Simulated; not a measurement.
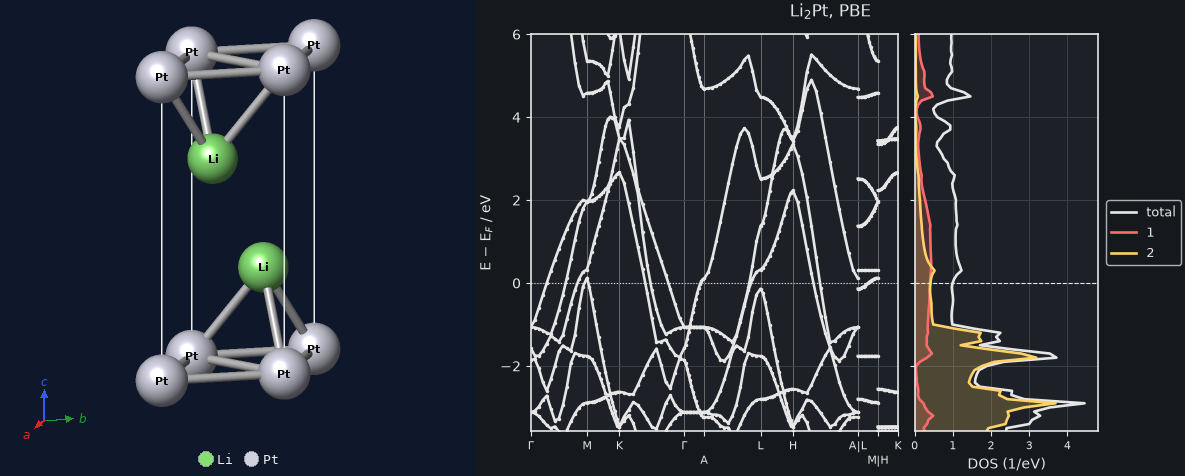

Band structure and density of states, beside the structure. Energies are counted from the Fermi level. The partial curves are projected on Löwdin-orthogonalised atomic shells; they sum to less than the total at higher energies, where shells without a projector contribute.

Structure: Li$_{2}$Pt, space group P-3m1, 3 atoms in the cell; a = 2.79 Å, b = 2.79 Å, c = 6.77 Å, α = 90.00°, β = 90.00°, γ = 120.00°.

Level of theory: DFT PBE, scalar-relativistic, plane waves, PAW, no spin polarisation, 18×18×8 k mesh.

> The numbered curves are projections. Which is which? The candidates: Li 2s, Pt 5d.

1 is Li 2s; 2 is Pt 5d.

> Does this material conduct, going by its bands?

A metal: 4 bands cross the Fermi level along this path.

The structure is an invented one, so it need not be a known or stable phase. Spin-orbit coupling is left out, which matters for Pt.

Timing: the PBE single point behind this (3 atoms in its input) took 65 s (wall time) on one thread of AMD EPYC 9R45 (Zen 5), with a peak memory of 0.54 GiB. The host was shared, so the time is rough. The program was a development build.
